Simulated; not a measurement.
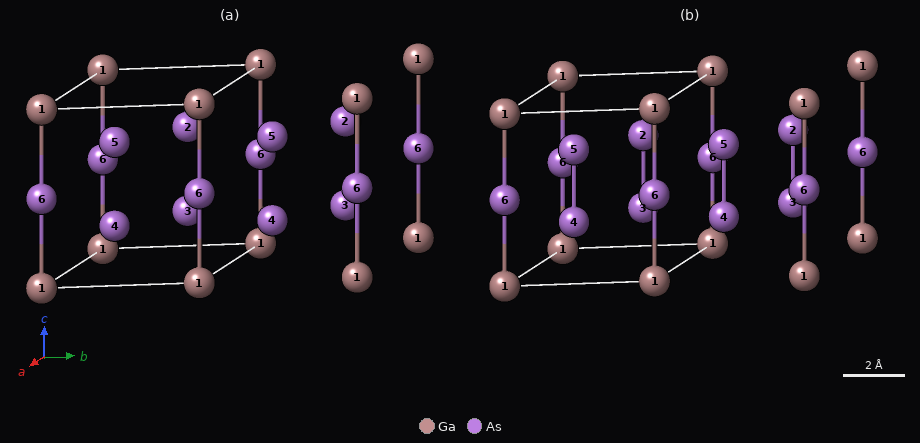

The structure of solid GaAs5 (a generated structure, set up in P6/mmm) (coarse preliminary run) before (left) and after (right) a relaxation, at one scale.

The picture is a ball-and-stick view of the cell of the calculation, repeated 1 × 2 × 1 with one cell outlined, seen slightly off an axis.

These are results of DFT PBE, scalar-relativistic, plane waves, PAW, not measurements. Settings: plane-wave cutoff 420 eV; k-point mesh 6 × 6 × 4; occupations gaussian; smearing width 0.1 eV; no spin polarisation; cell and atoms relaxed; force threshold 0.04 eV/Å; at most 70 steps.

Q: What changed between the two?

A: The energy falls by 167 meV per atom in 4 accepted moves (6 points after the start). The largest force component goes from 0.81 to 0.00053 eV/Å. Pressure: −8.87 GPa at the start and 0.01 GPa at the end. The line search rejected the trial step at point 2 of the run, counted from 0. At 1 point the geometry stayed and the basis and grid were re-selected for the new cell (energy shift of 0.4 meV per atom at most each time). The largest moves relative to the cell, 0.14 Å, are those of As2, As3, As4 and As5. As4 goes along +c. Ga stays in place. The volume changes by −13.0 %, with a = b 5.229 → 4.966 Å (−5.0 %), c 6.102 → 5.889 Å (−3.5 %). Near-neighbour distances that change, for instance: As2–As3 2.863 → 2.474 Å, Ga1–As6 3.051 → 2.945 Å. The space group stays P6/mmm (No. 191).

The PBE cell relaxation behind this (6 atoms in its input) took 72 s of wall time on one thread of Intel Xeon Platinum 8259CL (Skylake/Cascade Lake), with a peak memory of 0.54 GiB. Command: `dft run input.yaml --threads 1 --pin off --max-ram 2560MiB --backend cpu --events-out ev --progress --plain --runs-dir out`. The host was shared, so the time is rough. The program was a development build.
